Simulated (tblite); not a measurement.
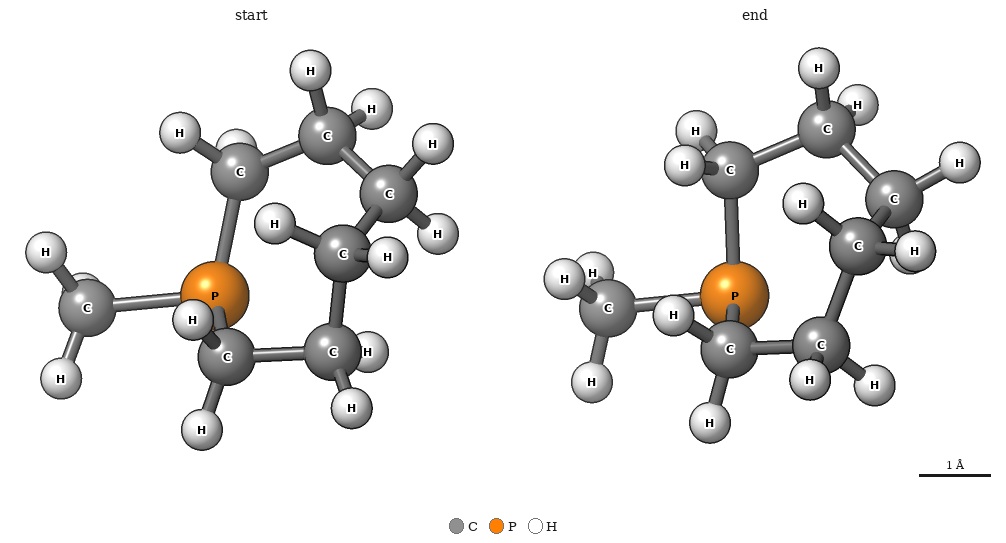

The structure of C₇H₁₅P before (left) and after (right) a relaxation, at one scale.

A ball-and-stick model, seen at a tilt.

All numbers below come from GFN2-xTB geometry optimisation, gas phase (tblite 0.8.0). 

Describe what moved and what it gained.

Answer. An H atom moves most after the best rigid fit: 0.97 Å. By element the largest moves are H 0.97 Å, C 0.38 Å, P 0.36 Å. Near-neighbour distances that change, for instance: C–C 1.464 → 1.527 Å, C–P 1.806 → 1.865 Å, C–H 1.129 → 1.094 Å, C–C 1.499 → 1.533 Å. Among the angles between lasting bonds that change: C–P–C 116.8° → 97.8°, C–C–C 102.0° → 114.2°, P–C–C 103.6° → 114.7°. Groups turn about C–C by about 40°, C–P by about 30°, C–C by about 25°. After 94 geometry steps the energy has fallen by 165.0 kJ/mol. The run took 0.78 s on 1 thread of Arm Neoverse V1, with other jobs on the host.
